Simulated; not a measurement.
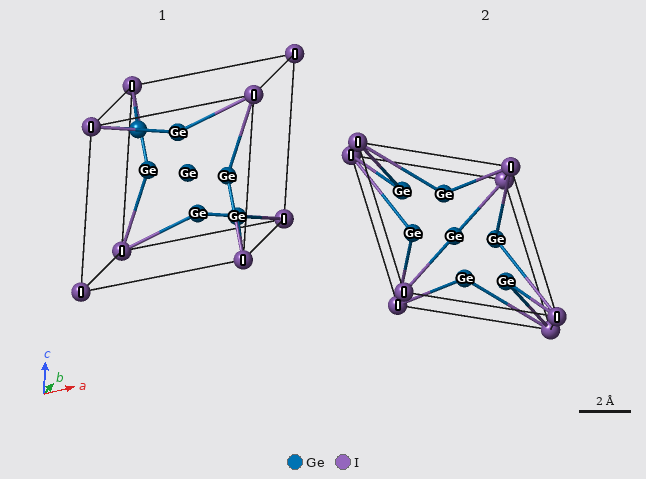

Two geometries of solid Ge7I (a generated structure, set up in R-3m), drawn at one scale. One is the start of a relaxation, the other its converged end. The picture is a ball-and-stick view of the cell of the calculation, seen slightly off an axis.

The calculation used DFT PBE, scalar-relativistic, plane waves, PAW. Settings: plane-wave cutoff 420 eV; k-point mesh 6 × 6 × 6; occupations gaussian; smearing width 0.1 eV; no spin polarisation; cell and atoms relaxed; force threshold 0.01 eV/Å; at most 80 steps.

Q: Which one is relaxed?

A: Structure 2 is the relaxed one. Over 21 accepted moves (26 points after the start) the energy falls by 3.042 eV per cell of the calculation. The largest force component goes from 0.18 to 0.003 eV/Å. The pressure goes from 0.54 to 0.00 GPa. The line search rejected the trial steps at points 12, 21 of the run, counted from 0. The SCF was repeated 3 times at an unchanged geometry on a basis and grid sized afresh for the cell, which shifted the energy by 0.156 eV per cell of the calculation at most. The largest moves relative to the cell, 0.70 Å, are those of Ge atoms. I stays in place. The drawn cell changes as follows: a = b = c 6.537 → 6.420 Å (−1.8 %), α 75.1° → 109.1°, β 75.1° → 109.1°, γ 75.1° → 109.1°; the volume changes by −19.1 %. Some distances before and after: Ge–I 6.963 → 3.274 Å, Ge–I 3.548 → 4.073 Å. The space group stays R-3m (No. 166). The run took 20 min on 1 thread of Arm Neoverse V1, on a shared host, peak memory 0.79 GiB.
